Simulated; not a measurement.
**Molecular dynamics, with input and output: Li16C (part 1 of 2)**

System: Li16C (defect cell, 17 atoms in the cell).
Method: DFT PBE-D3(BJ), scalar-relativistic, plane waves, PAW, no spin polarisation.

It belongs to a series of runs on one base structure; here: dynamics from the last frame of the run before.

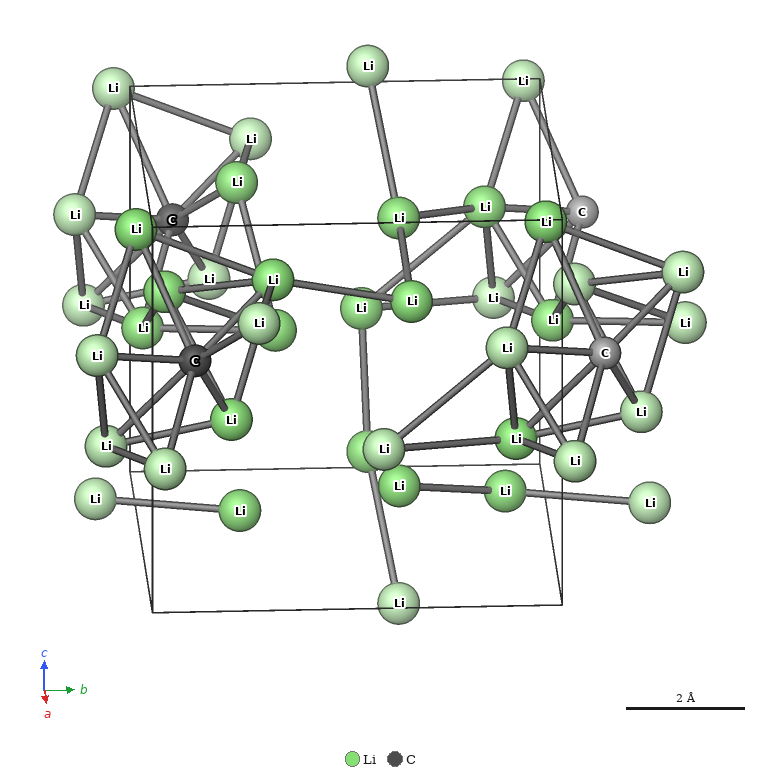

**Figure 1.** The structure as given in the input (ball-and-stick view of the cell of the calculation, seen at an oblique angle; neighbours outside the cell are drawn fainter).

Summary:

```tsv
quantity	value
outcome	finished
mean temperature over the second half	1529 K
trajectory	300 steps, 300 fs
ensemble	nvt_nose_hoover
temperature in the input	1680.0 K
time step	1 fs
electrons treated	52
potential energy (free energy of the electrons) (last step)	−3523.1957 eV
Fermi energy (last step)	0.933 eV
largest force (length of the vector) (last step)	1.696 eV/Å
hardware	1 thread of AMD EPYC (Zen 3), 24 GiB of memory available, shared host
wall time	13 min
peak memory	0.65 GiB
```

Notes:

So short a trajectory is not equilibrated.

Input file:
```yaml
crystal:
  lattice:
    - [6.98, 0.0, 0.0]
    - [0.0, 6.98, 0.0]
    - [0.0, 0.0, 6.98]
  atoms:
    - { symbol: Li, position: [-0.15160075, -0.03196293, -0.06042413] }
    - { symbol: Li, position: [0.54195451, 0.2383186, 0.09286634] }
    - { symbol: Li, position: [0.16189411, 0.57128706, 0.10026213] }
    - { symbol: Li, position: [-0.10789661, -0.10739121, 0.39468576] }
    - { symbol: Li, position: [0.26098863, 0.01665173, 0.46821912] }
    - { symbol: Li, position: [0.37090357, 0.63515992, -0.21855761] }
    - { symbol: Li, position: [0.59248095, 0.05199059, 0.68276354] }
    - { symbol: Li, position: [0.83839727, 0.20153257, 0.43818213] }
    - { symbol: Li, position: [0.10146981, 0.55915964, 0.44975432] }
    - { symbol: Li, position: [0.47740239, 0.88949734, 0.10660869] }
    - { symbol: Li, position: [0.17062366, 0.25081102, 0.80787232] }
    - { symbol: Li, position: [0.43350961, 0.33117754, 0.51887518] }
    - { symbol: Li, position: [0.67576451, 0.61980892, 0.19803037] }
    - { symbol: Li, position: [0.8172684, 0.30412091, 0.7908289] }
    - { symbol: Li, position: [0.11358238, 0.85880839, 0.71163901] }
    - { symbol: Li, position: [0.73048955, 0.64705471, 0.69594006] }
    - { symbol: C, position: [-0.00955627, 0.10404168, 0.64815538] }
basis:
  ecutwfc: 420.0
kpoints:
  mp_grid: { grid: [2, 2, 2] }
hamiltonian:
  xc: pbe
  dispersion: d3bj
scf:
  occupations: { method: fermi_dirac, width: 0.05 }
  lower_state_search: "off"
md:
  timestep: 1
  n_steps: 300
  ensemble: nvt_nose_hoover
  temperature: 1680.0
  initial_velocities: maxwell_boltzmann
  seed: 224082
  nose_hoover: { tau: 200.0, chain_length: 1 }
```

Command:
```bash
dft run input.yaml --threads 1 --pin off --max-ram 3072MiB --backend cpu --events-out ev --progress --plain --runs-dir out
```

What the program printed:
```
Warning: md: disabling space-group detection — thermal motion breaks the input geometry's symmetry, so no spatial operation reduces the k-mesh or symmetrises the density; time reversal is kept, so that k and −k are solved as one point where they differ and the mesh holds both, and exact exchange and, on two spinor components, a DFT+U term hold to it where the run has them: on two components no moment then forms, and a state that bears one, which a typed moment (crystal.atoms[].spin; refused beside efield: under a hybrid functional) reaches, can lie lower, under hf by electronvolts; crystal.symmetry.detect: false (a key that needs symmetry detection or time reversal refuses this as the deck is read) with time_reversal: false beside it drops time reversal too
Engine: dft, x86_64-unknown-linux-gnu
Pseudopotentials: kind: paw
Pseudopotential: Li, paw, valence charge 3, recommended cutoff 420 eV (normal), Li.paw
Pseudopotential: C, paw, valence charge 4, recommended cutoff 420 eV (normal), C.paw
Functional definition: PBE
  parameter kappa = 0.804
  parameter beta = 0.06672455060314922
  exchange = pbe_x(kappa = kappa, mu = beta*pi^2/3)
  correlation = pbe_c(beta = beta)
Crystal: 17 atoms, lattice volume = 340.068 Å³
Basis set: ecut = 420 eV, 6667 PW (Γ), exchange–correlation on 96×96×96 points (8 copies of the dense FFT grid, shifted against one another)
Bands: 43, of which v1, the nominal top of the filled ones, is band 26 counted from 1 (25 counted from 0)
Symmetry: 1 space group operations
k-points: 8
Non-local potential: Li, projectors of the file, l = 0: 3, l = 1: 2, l = 2: 1
Non-local potential: C, projectors of the file, l = 0: 2, l = 1: 2, l = 2: 1
PAW form: soft (Blöchl's): semilocal exchange-correlation on the pseudo side does not see the compensation charge
PAW one-centre angular grid: Li, 110 points (default); XC on 64 Gauss nodes
PAW one-centre angular grid: C, 110 points (default); XC on 64 Gauss nodes
Initial density: superposition of atomic densities (neutral atoms: chi_scale 0, normalization atom), corrected by the library's trained network
Initial wavefunctions: pseudopotential atomic-orbital guess
Functional: x = pbe(κ = 0.804, μ = 0.2195149727645171), c = pbe(β = 0.06672455060314922)
SCF iter   1: F=—  HF=-3523.979620 eV  |F-HF|=—  |Δ(HF+E_count)|=         —  Δρ=7.80e-3  dr2=8.68e-1  ethr=1.77e-3  ⟨swp⟩=9.0  Hψ=1890  notcnv=0  defer=19
preconditioner: auto → Kerker (q_TF=auto, 1.995 Å⁻¹)  [metal: Δε(μ)=0.077 eV  Ē_g=4.589 eV  σ=0.050 eV  W_gap=0.35  n_scr=32 (ndim 8)  ℏωp=9.0 eV  f_vac=0.000  D(μ)=6.30/eV (n_scr^D=32)]
SCF iter   2: F=—  HF=-3523.916015 eV  |F-HF|=—  |Δ(HF+E_count)|=   6.36e-2  Δρ=3.43e-3  dr2=1.92e-1  ethr=1.67e-3  ⟨swp⟩=1.0  Hψ=408  notcnv=0  defer=21
SCF iter   3: F=—  HF=-3523.893126 eV  |F-HF|=—  |Δ(HF+E_count)|=   2.29e-2  Δρ=7.99e-4  dr2=1.02e-2  ethr=3.69e-4  ⟨swp⟩=2.0  Hψ=315  notcnv=0  defer=39
SCF iter   4: F=—  HF=-3523.891578 eV  |F-HF|=—  |Δ(HF+E_count)|=   1.55e-3  Δρ=2.80e-4  dr2=6.25e-4  ethr=1.95e-5  ⟨swp⟩=2.0  Hψ=336  notcnv=0  defer=46
SCF iter   5: F=—  HF=-3523.891505 eV  |F-HF|=—  |Δ(HF+E_count)|=   7.34e-5  Δρ=5.76e-5  dr2=3.06e-5  ethr=1.20e-6  ⟨swp⟩=2.0  Hψ=349  notcnv=0  defer=46
SCF iter   6: F=—  HF=-3523.891524 eV  |F-HF|=—  |Δ(HF+E_count)|=   1.97e-5  Δρ=1.54e-5  dr2=2.45e-6  ethr=5.88e-8  ⟨swp⟩=2.0  Hψ=349  notcnv=0  defer=46
SCF iter   7: F=—  HF=-3523.891581 eV  |F-HF|=—  |Δ(HF+E_count)|=   5.63e-5  Δρ=4.64e-6  dr2=2.52e-7  ethr=4.71e-9  ⟨swp⟩=1.6  Hψ=366  notcnv=0  defer=57
SCF iter   8: F=—  HF=-3523.891581 eV  |F-HF|=—  |Δ(HF+E_count)|=   1.38e-8  Δρ=1.38e-6  dr2=2.08e-8  ethr=4.84e-10  ⟨swp⟩=2.0  Hψ=345  notcnv=0  defer=57
SCF iter   9: F=-3523.891581 eV  HF=-3523.891581 eV  |F-HF|=6.83e-10  |Δ(HF+E_count)|=  9.40e-10  Δρ=4.16e-7  dr2=2.22e-9  ethr=3.27e-11  ⟨swp⟩=3.0  Hψ=799  notcnv=0
SCF 1 converged in 9 iterations: F = -3523.891581 eV  dr2 = 2.22e-9
  greatest PAW one-centre occupation: 1.000 electrons in one spin orbital (limit 2), on the Li atom at site 7 (counted from 0), in its partial waves of l = 0
md step     0: t =     0.00 fs  T =  1680.0 K  F+E_penalty+E_count = -3523.89158074 eV  E_kin = 3.474509 eV  conserved = -3520.41707197 eV  (9 SCF iters)
Initial density: handed on by an earlier stage of this run
Initial wavefunctions: those handed on with the density
iter 1 solved again at ethr=2.41e-5 eV; its pass at ethr=3.10e-3 eV (dr2=1.25e-2 eV) is discarded
SCF iter   1: F=—  HF=-3523.853690 eV  |F-HF|=—  |Δ(HF+E_count)|=         —  Δρ=1.24e-3  dr2=1.28e-2  ethr=2.41e-5  ⟨swp⟩=3.6  Hψ=1482  notcnv=0  defer=1
preconditioner: auto → Kerker (q_TF=auto, 1.995 Å⁻¹)  [metal: Δε(μ)=0.043 eV  Ē_g=4.687 eV  σ=0.050 eV  W_gap=0.21  n_scr=32 (ndim 8)  ℏωp=9.0 eV  f_vac=0.000  D(μ)=6.77/eV (n_scr^D=32)]
SCF iter   2: F=—  HF=-3523.851645 eV  |F-HF|=—  |Δ(HF+E_count)|=   2.05e-3  Δρ=6.54e-4  dr2=4.65e-3  ethr=2.41e-5  ⟨swp⟩=1.0  Hψ=344  notcnv=0
SCF iter   3: F=—  HF=-3523.850597 eV  |F-HF|=—  |Δ(HF+E_count)|=   1.05e-3  Δρ=1.13e-4  dr2=1.47e-4  ethr=8.94e-6  ⟨swp⟩=2.0  Hψ=383  notcnv=0
SCF iter   4: F=—  HF=-3523.850568 eV  |F-HF|=—  |Δ(HF+E_count)|=   2.94e-5  Δρ=2.29e-5  dr2=5.01e-6  ethr=2.84e-7  ⟨swp⟩=1.9  Hψ=365  notcnv=0
SCF iter   5: F=—  HF=-3523.850628 eV  |F-HF|=—  |Δ(HF+E_count)|=   6.01e-5  Δρ=6.96e-6  dr2=4.84e-7  ethr=9.63e-9  ⟨swp⟩=2.0  Hψ=429  notcnv=0
SCF iter   6: F=—  HF=-3523.850628 eV  |F-HF|=—  |Δ(HF+E_count)|=   4.37e-8  Δρ=1.84e-6  dr2=3.39e-8  ethr=9.30e-10  ⟨swp⟩=1.0  Hψ=344  notcnv=0
SCF iter   7: F=-3523.850628 eV  HF=-3523.850628 eV  |F-HF|=5.20e-10  |Δ(HF+E_count)|=   1.43e-9  Δρ=4.51e-7  dr2=1.91e-9  ethr=3.27e-11  ⟨swp⟩=4.0  Hψ=829  notcnv=0
SCF 2 converged in 7 iterations: F = -3523.850628 eV  dr2 = 1.91e-9
  greatest PAW one-centre occupation: 1.000 electrons in one spin orbital (limit 2), on the Li atom at site 14 (counted from 0), in its partial waves of l = 0
md step     1: t =     1.00 fs  T =  1660.1 K  F+E_penalty+E_count = -3523.85062808 eV  E_kin = 3.433262 eV  conserved = -3520.41736649 eV  (7 SCF iters)
[... from here on the SCF iterations and repeated set-up lines of each step are left out, up to the last step ...]
md step     2: t =     2.00 fs  T =  1626.1 K  F+E_penalty+E_count = -3523.78068287 eV  E_kin = 3.363121 eV  conserved = -3520.41756471 eV  (7 SCF iters)
md step     3: t =     3.00 fs  T =  1577.5 K  F+E_penalty+E_count = -3523.68012603 eV  E_kin = 3.262547 eV  conserved = -3520.41758980 eV  (7 SCF iters)
md step     4: t =     4.00 fs  T =  1514.8 K  F+E_penalty+E_count = -3523.55026086 eV  E_kin = 3.132939 eV  conserved = -3520.41735014 eV  (7 SCF iters)
md step     5: t =     5.00 fs  T =  1440.8 K  F+E_penalty+E_count = -3523.39659969 eV  E_kin = 2.979889 eV  conserved = -3520.41677034 eV  (4 SCF iters)
md step     6: t =     6.00 fs  T =  1360.7 K  F+E_penalty+E_count = -3523.22982647 eV  E_kin = 2.814094 eV  conserved = -3520.41584273 eV  (3 SCF iters)
md step     7: t =     7.00 fs  T =  1281.9 K  F+E_penalty+E_count = -3523.06569185 eV  E_kin = 2.651197 eV  conserved = -3520.41467904 eV  (3 SCF iters)
md step     8: t =     8.00 fs  T =  1213.6 K  F+E_penalty+E_count = -3522.92312482 eV  E_kin = 2.509885 eV  conserved = -3520.41352439 eV  (4 SCF iters)
md step     9: t =     9.00 fs  T =  1164.4 K  F+E_penalty+E_count = -3522.82045098 eV  E_kin = 2.408171 eV  conserved = -3520.41269375 eV  (3 SCF iters)
md step    10: t =    10.00 fs  T =  1140.5 K  F+E_penalty+E_count = -3522.77068779 eV  E_kin = 2.358823 eV  conserved = -3520.41244008 eV  (7 SCF iters)
md step    11: t =    11.00 fs  T =  1143.9 K  F+E_penalty+E_count = -3522.77781120 eV  E_kin = 2.365755 eV  conserved = -3520.41282982 eV  (3 SCF iters)
md step    12: t =    12.00 fs  T =  1171.6 K  F+E_penalty+E_count = -3522.83577889 eV  E_kin = 2.423085 eV  conserved = -3520.41370669 eV  (4 SCF iters)
md step    13: t =    13.00 fs  T =  1217.2 K  F+E_penalty+E_count = -3522.93079346 eV  E_kin = 2.517314 eV  conserved = -3520.41477594 eV  (4 SCF iters)
md step    14: t =    14.00 fs  T =  1272.4 K  F+E_penalty+E_count = -3523.04563582 eV  E_kin = 2.631518 eV  conserved = -3520.41574551 eV  (4 SCF iters)
md step    15: t =    15.00 fs  T =  1329.5 K  F+E_penalty+E_count = -3523.16407300 eV  E_kin = 2.749649 eV  conserved = -3520.41643048 eV  (3 SCF iters)
md step    16: t =    16.00 fs  T =  1382.6 K  F+E_penalty+E_count = -3523.27377111 eV  E_kin = 2.859419 eV  conserved = -3520.41678283 eV  (3 SCF iters)
md step    17: t =    17.00 fs  T =  1428.0 K  F+E_penalty+E_count = -3523.36725350 eV  E_kin = 2.953297 eV  conserved = -3520.41685253 eV  (3 SCF iters)
md step    18: t =    18.00 fs  T =  1464.1 K  F+E_penalty+E_count = -3523.44136791 eV  E_kin = 3.028034 eV  conserved = -3520.41673057 eV  (3 SCF iters)
md step    19: t =    19.00 fs  T =  1490.9 K  F+E_penalty+E_count = -3523.49605123 eV  E_kin = 3.083472 eV  conserved = -3520.41650825 eV  (3 SCF iters)
md step    20: t =    20.00 fs  T =  1509.2 K  F+E_penalty+E_count = -3523.53303337 eV  E_kin = 3.121266 eV  conserved = -3520.41625380 eV  (7 SCF iters)
md step    21: t =    21.00 fs  T =  1520.1 K  F+E_penalty+E_count = -3523.55481548 eV  E_kin = 3.143871 eV  conserved = -3520.41600980 eV  (4 SCF iters)
md step    22: t =    22.00 fs  T =  1525.0 K  F+E_penalty+E_count = -3523.56400663 eV  E_kin = 3.153871 eV  conserved = -3520.41579780 eV  (3 SCF iters)
md step    23: t =    23.00 fs  T =  1524.8 K  F+E_penalty+E_count = -3523.56296784 eV  E_kin = 3.153618 eV  conserved = -3520.41562445 eV  (3 SCF iters)
md step    24: t =    24.00 fs  T =  1520.7 K  F+E_penalty+E_count = -3523.55366982 eV  E_kin = 3.145082 eV  conserved = -3520.41548817 eV  (3 SCF iters)
md step    25: t =    25.00 fs  T =  1513.3 K  F+E_penalty+E_count = -3523.53767876 eV  E_kin = 3.129835 eV  conserved = -3520.41538318 eV  (3 SCF iters)
md step    26: t =    26.00 fs  T =  1503.3 K  F+E_penalty+E_count = -3523.51621002 eV  E_kin = 3.109097 eV  conserved = -3520.41530236 eV  (3 SCF iters)
md step    27: t =    27.00 fs  T =  1491.1 K  F+E_penalty+E_count = -3523.49021098 eV  E_kin = 3.083825 eV  conserved = -3520.41523807 eV  (3 SCF iters)
md step    28: t =    28.00 fs  T =  1477.1 K  F+E_penalty+E_count = -3523.46044838 eV  E_kin = 3.054790 eV  conserved = -3520.41518392 eV  (3 SCF iters)
md step    29: t =    29.00 fs  T =  1461.5 K  F+E_penalty+E_count = -3523.42758481 eV  E_kin = 3.022660 eV  conserved = -3520.41513549 eV  (3 SCF iters)
md step    30: t =    30.00 fs  T =  1444.8 K  F+E_penalty+E_count = -3523.39223685 eV  E_kin = 2.988055 eV  conserved = -3520.41508942 eV  (7 SCF iters)
md step    31: t =    31.00 fs  T =  1427.2 K  F+E_penalty+E_count = -3523.35501381 eV  E_kin = 2.951588 eV  conserved = -3520.41504363 eV  (3 SCF iters)
md step    32: t =    32.00 fs  T =  1408.9 K  F+E_penalty+E_count = -3523.31653863 eV  E_kin = 2.913881 eV  conserved = -3520.41499835 eV  (3 SCF iters)
md step    33: t =    33.00 fs  T =  1390.4 K  F+E_penalty+E_count = -3523.27745408 eV  E_kin = 2.875579 eV  conserved = -3520.41495310 eV  (3 SCF iters)
md step    34: t =    34.00 fs  T =  1371.9 K  F+E_penalty+E_count = -3523.23841787 eV  E_kin = 2.837339 eV  conserved = -3520.41490780 eV  (3 SCF iters)
md step    35: t =    35.00 fs  T =  1353.8 K  F+E_penalty+E_count = -3523.20009054 eV  E_kin = 2.799824 eV  conserved = -3520.41486344 eV  (3 SCF iters)
md step    36: t =    36.00 fs  T =  1336.3 K  F+E_penalty+E_count = -3523.16311914 eV  E_kin = 2.763679 eV  conserved = -3520.41482151 eV  (3 SCF iters)
md step    37: t =    37.00 fs  T =  1319.8 K  F+E_penalty+E_count = -3523.12812033 eV  E_kin = 2.729522 eV  conserved = -3520.41478309 eV  (3 SCF iters)
md step    38: t =    38.00 fs  T =  1304.5 K  F+E_penalty+E_count = -3523.09566430 eV  E_kin = 2.697923 eV  conserved = -3520.41474854 eV  (3 SCF iters)
md step    39: t =    39.00 fs  T =  1290.7 K  F+E_penalty+E_count = -3523.06626129 eV  E_kin = 2.669392 eV  conserved = -3520.41471912 eV  (2 SCF iters)
md step    40: t =    40.00 fs  T =  1278.6 K  F+E_penalty+E_count = -3523.04035098 eV  E_kin = 2.644372 eV  conserved = -3520.41469480 eV  (6 SCF iters)
md step    41: t =    41.00 fs  T =  1268.4 K  F+E_penalty+E_count = -3523.01829503 eV  E_kin = 2.623225 eV  conserved = -3520.41467524 eV  (3 SCF iters)
md step    42: t =    42.00 fs  T =  1260.2 K  F+E_penalty+E_count = -3523.00037153 eV  E_kin = 2.606230 eV  conserved = -3520.41466130 eV  (3 SCF iters)
md step    43: t =    43.00 fs  T =  1254.1 K  F+E_penalty+E_count = -3522.98677121 eV  E_kin = 2.593580 eV  conserved = -3520.41465335 eV  (3 SCF iters)
md step    44: t =    44.00 fs  T =  1250.1 K  F+E_penalty+E_count = -3522.97759341 eV  E_kin = 2.585376 eV  conserved = -3520.41465147 eV  (3 SCF iters)
md step    45: t =    45.00 fs  T =  1248.3 K  F+E_penalty+E_count = -3522.97284110 eV  E_kin = 2.581621 eV  conserved = -3520.41465637 eV  (2 SCF iters)
md step    46: t =    46.00 fs  T =  1248.6 K  F+E_penalty+E_count = -3522.97241502 eV  E_kin = 2.582217 eV  conserved = -3520.41466899 eV  (3 SCF iters)
md step    47: t =    47.00 fs  T =  1250.9 K  F+E_penalty+E_count = -3522.97610937 eV  E_kin = 2.586960 eV  conserved = -3520.41468908 eV  (3 SCF iters)
md step    48: t =    48.00 fs  T =  1255.0 K  F+E_penalty+E_count = -3522.98361333 eV  E_kin = 2.595542 eV  conserved = -3520.41471528 eV  (3 SCF iters)
md step    49: t =    49.00 fs  T =  1260.8 K  F+E_penalty+E_count = -3522.99452161 eV  E_kin = 2.607561 eV  conserved = -3520.41474664 eV  (3 SCF iters)
md step    50: t =    50.00 fs  T =  1268.1 K  F+E_penalty+E_count = -3523.00835477 eV  E_kin = 2.622541 eV  conserved = -3520.41478133 eV  (7 SCF iters)
md step    51: t =    51.00 fs  T =  1276.5 K  F+E_penalty+E_count = -3523.02458614 eV  E_kin = 2.639956 eV  conserved = -3520.41481757 eV  (3 SCF iters)
md step    52: t =    52.00 fs  T =  1285.8 K  F+E_penalty+E_count = -3523.04267093 eV  E_kin = 2.659265 eV  conserved = -3520.41485334 eV  (3 SCF iters)
md step    53: t =    53.00 fs  T =  1295.8 K  F+E_penalty+E_count = -3523.06207388 eV  E_kin = 2.679936 eV  conserved = -3520.41488664 eV  (3 SCF iters)
md step    54: t =    54.00 fs  T =  1306.2 K  F+E_penalty+E_count = -3523.08229398 eV  E_kin = 2.701470 eV  conserved = -3520.41491551 eV  (3 SCF iters)
md step    55: t =    55.00 fs  T =  1316.8 K  F+E_penalty+E_count = -3523.10288551 eV  E_kin = 2.723422 eV  conserved = -3520.41493869 eV  (3 SCF iters)
md step    56: t =    56.00 fs  T =  1327.5 K  F+E_penalty+E_count = -3523.12347505 eV  E_kin = 2.745418 eV  conserved = -3520.41495625 eV  (3 SCF iters)
md step    57: t =    57.00 fs  T =  1338.0 K  F+E_penalty+E_count = -3523.14377445 eV  E_kin = 2.767169 eV  conserved = -3520.41496900 eV  (3 SCF iters)
md step    58: t =    58.00 fs  T =  1348.3 K  F+E_penalty+E_count = -3523.16358887 eV  E_kin = 2.788480 eV  conserved = -3520.41497625 eV  (3 SCF iters)
md step    59: t =    59.00 fs  T =  1358.3 K  F+E_penalty+E_count = -3523.18281915 eV  E_kin = 2.809254 eV  conserved = -3520.41497634 eV  (3 SCF iters)
md step    60: t =    60.00 fs  T =  1368.1 K  F+E_penalty+E_count = -3523.20145773 eV  E_kin = 2.829479 eV  conserved = -3520.41497083 eV  (7 SCF iters)
md step    61: t =    61.00 fs  T =  1377.7 K  F+E_penalty+E_count = -3523.21957847 eV  E_kin = 2.849228 eV  conserved = -3520.41496163 eV  (3 SCF iters)
md step    62: t =    62.00 fs  T =  1387.0 K  F+E_penalty+E_count = -3523.23731925 eV  E_kin = 2.868636 eV  conserved = -3520.41495045 eV  (3 SCF iters)
md step    63: t =    63.00 fs  T =  1396.4 K  F+E_penalty+E_count = -3523.25485855 eV  E_kin = 2.887880 eV  conserved = -3520.41493877 eV  (3 SCF iters)
md step    64: t =    64.00 fs  T =  1405.7 K  F+E_penalty+E_count = -3523.27238665 eV  E_kin = 2.907146 eV  conserved = -3520.41492828 eV  (3 SCF iters)
md step    65: t =    65.00 fs  T =  1415.1 K  F+E_penalty+E_count = -3523.29007388 eV  E_kin = 2.926603 eV  conserved = -3520.41492170 eV  (3 SCF iters)
md step    66: t =    66.00 fs  T =  1424.6 K  F+E_penalty+E_count = -3523.30803883 eV  E_kin = 2.946368 eV  conserved = -3520.41492097 eV  (3 SCF iters)
md step    67: t =    67.00 fs  T =  1434.4 K  F+E_penalty+E_count = -3523.32632024 eV  E_kin = 2.966475 eV  conserved = -3520.41492803 eV  (3 SCF iters)
md step    68: t =    68.00 fs  T =  1444.2 K  F+E_penalty+E_count = -3523.34485675 eV  E_kin = 2.986864 eV  conserved = -3520.41494321 eV  (3 SCF iters)
md step    69: t =    69.00 fs  T =  1454.1 K  F+E_penalty+E_count = -3523.36347758 eV  E_kin = 3.007363 eV  conserved = -3520.41496584 eV  (3 SCF iters)
md step    70: t =    70.00 fs  T =  1464.0 K  F+E_penalty+E_count = -3523.38190695 eV  E_kin = 3.027697 eV  conserved = -3520.41499552 eV  (7 SCF iters)
md step    71: t =    71.00 fs  T =  1473.5 K  F+E_penalty+E_count = -3523.39978401 eV  E_kin = 3.047506 eV  conserved = -3520.41503037 eV  (3 SCF iters)
md step    72: t =    72.00 fs  T =  1482.7 K  F+E_penalty+E_count = -3523.41669693 eV  E_kin = 3.066381 eV  conserved = -3520.41506702 eV  (3 SCF iters)
md step    73: t =    73.00 fs  T =  1491.1 K  F+E_penalty+E_count = -3523.43222946 eV  E_kin = 3.083907 eV  conserved = -3520.41510117 eV  (3 SCF iters)
md step    74: t =    74.00 fs  T =  1498.8 K  F+E_penalty+E_count = -3523.44601536 eV  E_kin = 3.099723 eV  conserved = -3520.41512811 eV  (3 SCF iters)
md step    75: t =    75.00 fs  T =  1505.5 K  F+E_penalty+E_count = -3523.45779510 eV  E_kin = 3.113570 eV  conserved = -3520.41514444 eV  (3 SCF iters)
md step    76: t =    76.00 fs  T =  1511.2 K  F+E_penalty+E_count = -3523.46746825 eV  E_kin = 3.125347 eV  conserved = -3520.41514796 eV  (3 SCF iters)
```
